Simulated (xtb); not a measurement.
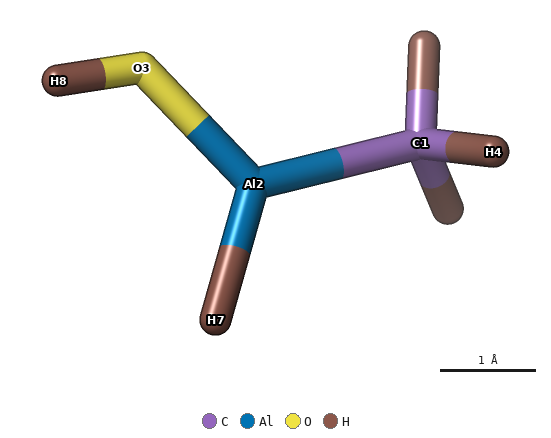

Fig. 1: The starting structure (stick view, seen at a tilt; atoms are numbered from 1 in the order of the input). Sticks mark near contacts. Bond lengths as drawn: Al–C 1.94 Å, Al–H 1.59 Å, Al–O 1.70 Å, C–H 1.09 Å and H–O 0.96 Å.

# CH₅AlO: geometry relaxation (part 1 of 3)

CH₅AlO, SMILES [CH3][AlH][OH], computed with GFN1-xTB (xtb 6.7.1).

The input holds or restrains some coordinates. The geometry comes from this level: PBE0-D4/def2-TZVP.

The program's output
```
* xtb version 6.7.1
   ID    Z sym.   atoms
    1    6 c      1
    2   13 al     2
    3    8 o      3
    4    1 h      4-8
constraining angle 3 2 7 to  128.3000000°, actual value:  118.2524553°

           -------------------------------------------------
          |                Calculation Setup                |
           -------------------------------------------------

          program call               : xtb coord --molden --opt tight -u 0 --gfn 1 --input detailed.inp --parallel 1
          coordinate file            : coord
          omp threads                :                     1

           -------------------------------------------------
          |                 G F N 1 - x T B                 |
           -------------------------------------------------

      * Hamiltonian:
        H0-scaling (s, p, d)           1.850000    2.250000    2.000000
        zeta-weighting                 0.000000
      * Dispersion:
        s8                             2.400000
        a1                             0.630000
        a2                             5.000000
        s9                             0.000000
      * Repulsion:
        kExp                           1.500000
        rExp                           1.000000
      * Coulomb:
        alpha                          2.000000
        third order                    atomic
        anisotropic                    false
      * Halogen bond correction:
        rad-scale                      1.300000
        damping                        0.440000

          ...................................................
          :                      SETUP                      :
          :.................................................:
          :  # basis functions                  28          :
          :  # atomic orbitals                  27          :
          :  # shells                           17          :
          :  # electrons                        18          :
          :  # halogen bonds                     0          :
          :  max. iterations                   250          :
          :  Hamiltonian                  GFN1-xTB          :
          :  restarted?                      false          :
          :  GBSA solvation                  false          :
          :  PC potential                    false          :
          :  electronic temp.          300.0000000     K    :
          :  accuracy                    1.0000000          :
          :  -> integral cutoff          0.2500000E+02      :
          :  -> integral neglect         0.1000000E-07      :
          :  -> SCF convergence          0.1000000E-05 Eh   :
          :  -> wf. convergence          0.2000000E-04 e    :
          :  Broyden damping             0.4000000          :
          :  net charge                          0          :
          :  unpaired electrons                  0          :
          ...................................................

 iter      E             dE          RMSdq      gap      omega  full diag
   1    -10.9194318 -0.109194E+02  0.661E+00    5.82       0.0  T
   2    -10.9280068 -0.857500E-02  0.401E+00    5.81       1.0  T
   3    -10.9282175 -0.210692E-03  0.322E-01    5.69       1.0  T
   4    -10.9285241 -0.306687E-03  0.867E-02    5.75       1.0  T
   5    -10.9285326 -0.848598E-05  0.241E-02    5.75       1.5  T
   6    -10.9285336 -0.984487E-06  0.135E-03    5.75      26.2  T
   7    -10.9285336 -0.870627E-08  0.145E-04    5.75     244.4  T
   8    -10.9285336 -0.504752E-10  0.548E-05    5.75     645.1  T

   *** convergence criteria satisfied after 8 iterations ***

         #    Occupation            Energy/Eh            Energy/eV
      -------------------------------------------------------------
         1        2.0000           -0.7422338             -20.1972
       ...           ...                  ...                  ...
         3        2.0000           -0.5819710             -15.8362
         4        2.0000           -0.5270225             -14.3410
         5        2.0000           -0.5107266             -13.8976
         6        2.0000           -0.5076553             -13.8140
         7        2.0000           -0.4991432             -13.5824
         8        2.0000           -0.4707659             -12.8102
         9        2.0000           -0.4212117             -11.4618 (HOMO)
        10                         -0.2100467              -5.7157 (LUMO)
        11                         -0.1207687              -3.2863
        12                         -0.1141592              -3.1064
        13                         -0.1067901              -2.9059
        14                         -0.0868942              -2.3645
       ...                                ...                  ...
        27                          1.0871801              29.5837
      -------------------------------------------------------------
                  HL-Gap            0.2111650 Eh            5.7461 eV
             Fermi-level           -0.3156292 Eh           -8.5887 eV

 SCC (total)                   0 d,  0 h,  0 min,  0.004 sec
 SCC setup                      ...        0 min,  0.000 sec (  1.658%)
 Dispersion                     ...        0 min,  0.000 sec (  0.833%)
 classical contributions        ...        0 min,  0.000 sec (  0.363%)
 integral evaluation            ...        0 min,  0.001 sec ( 27.426%)
 iterations                     ...        0 min,  0.001 sec ( 25.514%)
 molecular gradient             ...        0 min,  0.002 sec ( 42.130%)
 printout                       ...        0 min,  0.000 sec (  1.929%)

         :::::::::::::::::::::::::::::::::::::::::::::::::::::
         ::                     SUMMARY                     ::
         :::::::::::::::::::::::::::::::::::::::::::::::::::::
         :: total energy             -10.809003087842 Eh    ::
         :: gradient norm              0.249631264501 Eh/a0 ::
         :: HOMO-LUMO gap              5.746092210585 eV    ::
         ::.................................................::
         :: SCC energy               -10.928533618859 Eh    ::
         :: -> electrostatic           0.052139412993 Eh    ::
         :: repulsion energy           0.090352588348 Eh    ::
         :: dispersion energy         -0.001574146650 Eh    ::
         :: halogen bond corr.         0.000000000000 Eh    ::
         :: add. restraining           0.030752089319 Eh    ::
         :: total charge               0.000000000000 e     ::
         :::::::::::::::::::::::::::::::::::::::::::::::::::::

      -----------------------------------------------------------
     |                   =====================                   |
     |                        A N C O P T                        |
     |                   =====================                   |
     |               Approximate Normal Coordinate               |
     |                Rational Function Optimizer                |
      -----------------------------------------------------------
      -----------------------------------------------------------
     |                   =====================                   |
     |                        A N C O P T                        |
     |                   =====================                   |
     |               Approximate Normal Coordinate               |
     |                Rational Function Optimizer                |
      -----------------------------------------------------------

          ...................................................
          :                      SETUP                      :
          :.................................................:
          :   optimization level             tight          :
          :   max. optcycles                   200          :
          :   ANC micro-cycles                  20          :
          :   degrees of freedom                18          :
          :.................................................:
          :   RF solver                   davidson          :
          :   write xtbopt.log                true          :
          :   linear?                        false          :
          :   energy convergence         0.1000000E-05 Eh   :
          :   grad. convergence          0.8000000E-03 Eh/α :
          :   maxmium RF displ.          1.0000000          :
          :   Hlow (freq-cutoff)         0.1000000E-01      :
          :   Hmax (freq-cutoff)         5.0000000          :
          :   S6 in model hess.         20.0000000          :
          ...................................................

generating ANC from exact Hessian ...
Using Lindh-Hessian (1995)
 Shifting diagonal of input Hessian by    2.8053608799852921E-002
 Lowest  eigenvalues of input Hessian
    0.010000    0.000000    0.000000    0.000000    0.000000    0.000000
    0.000000    0.035406    0.039163    0.058080    0.061110    0.078594
    0.141020    0.141330    0.141974    0.233223    0.240142    0.318591
 Highest eigenvalues
    0.739192    1.045265    1.059231    1.081939    1.147135    1.835933

........................................................................
.............................. CYCLE    1 ..............................
........................................................................

 iter      E             dE          RMSdq      gap      omega  full diag
   1    -10.9285336 -0.109285E+02  0.725E-06    5.75       0.0  T
   2    -10.9285336 -0.532907E-13  0.356E-06    5.75    9939.7  T
   3    -10.9285336  0.000000E+00  0.113E-06    5.75   31345.1  T
     SCC iter.                  ...        0 min,  0.000 sec
     gradient                   ...        0 min,  0.002 sec
 * total energy  :   -10.8090031 Eh     change       -0.1078959E-10 Eh
   gradient norm :     0.2496240 Eh/α   predicted     0.0000000E+00 (-100.00%)
   displ. norm   :     0.2755717 α      lambda       -0.5203828E-01
   maximum displ.:     0.1358647 α      in ANC's #8, #17, #13, ...

........................................................................
.............................. CYCLE    2 ..............................
........................................................................

 iter      E             dE          RMSdq      gap      omega  full diag
   1    -10.9247785 -0.109248E+02  0.186E-01    5.75       0.0  T
   2    -10.9251391 -0.360595E-03  0.442E-02    5.69       1.0  T
   3    -10.9251430 -0.390005E-05  0.194E-02    5.70       1.8  T
   4    -10.9251432 -0.222520E-06  0.752E-03    5.70       4.7  T
   5    -10.9251432 -0.100971E-07  0.189E-03    5.70      18.7  T
   6    -10.9251432 -0.327860E-08  0.435E-04    5.70      81.3  T
   7    -10.9251432 -0.133033E-09  0.179E-05    5.70    1971.5  T
   8    -10.9251432 -0.566658E-12  0.131E-06    5.70   27046.7  T
     SCC iter.                  ...        0 min,  0.001 sec
     gradient                   ...        0 min,  0.002 sec
 * total energy  :   -10.8376275 Eh     change       -0.2862441E-01 Eh
   gradient norm :     0.0163809 Eh/α   predicted    -0.2799503E-01 (  -2.20%)
   displ. norm   :     0.1020303 α      lambda       -0.1114928E-02
   maximum displ.:     0.0600142 α      in ANC's #2, #8, #9, ...

........................................................................
.............................. CYCLE    3 ..............................
........................................................................

 iter      E             dE          RMSdq      gap      omega  full diag
   1    -10.9246812 -0.109247E+02  0.204E-02    5.67       0.0  T
   2    -10.9246830 -0.176056E-05  0.664E-03    5.68       5.3  T
   3    -10.9246831 -0.638252E-07  0.222E-03    5.68      15.9  T
   4    -10.9246831 -0.209663E-08  0.712E-04    5.68      49.6  T
   5    -10.9246831 -0.106722E-09  0.184E-04    5.68     192.0  T
   6    -10.9246831 -0.440785E-10  0.310E-05    5.68    1141.1  T
     SCC iter.                  ...        0 min,  0.000 sec
     gradient                   ...        0 min,  0.002 sec
 * total energy  :   -10.8384810 Eh     change       -0.8534644E-03 Eh
   gradient norm :     0.0128570 Eh/α   predicted    -0.5632665E-03 ( -34.00%)
   displ. norm   :     0.2182173 α      lambda       -0.1488664E-02
   maximum displ.:     0.1422564 α      in ANC's #2, #8, #9, ...

........................................................................
.............................. CYCLE    4 ..............................
........................................................................

 iter      E             dE          RMSdq      gap      omega  full diag
   1    -10.9235243 -0.109235E+02  0.499E-02    5.62       0.0  T
   2    -10.9235380 -0.137478E-04  0.153E-02    5.63       2.3  T
   3    -10.9235382 -0.192870E-06  0.717E-03    5.63       4.9  T
   4    -10.9235382 -0.158213E-07  0.156E-03    5.63      22.7  T
   5    -10.9235382 -0.164177E-08  0.474E-04    5.63      74.5  T
   6    -10.9235382 -0.289232E-09  0.110E-04    5.63     321.2  T
   7    -10.9235382 -0.238618E-10  0.117E-05    5.63    3021.4  T
     SCC iter.                  ...        0 min,  0.001 sec
     gradient                   ...        0 min,  0.002 sec
 * total energy  :   -10.8394878 Eh     change       -0.1006838E-02 Eh
   gradient norm :     0.0271771 Eh/α   predicted    -0.7797788E-03 ( -22.55%)
   displ. norm   :     0.1638475 α      lambda       -0.8494644E-03
   maximum displ.:     0.1067232 α      in ANC's #2, #8, #9, ...

........................................................................
.............................. CYCLE    5 ..............................
........................................................................
```

The xtb run behind this (8 atoms in its input) needed 0.07 s of wall time on one thread of Intel Xeon 6975P-C (Granite Rapids). The command was `xtb coord --molden --opt tight -u 0 --gfn 1 --input detailed.inp --parallel 1 > run.log`. The host was shared, so the time is rough.
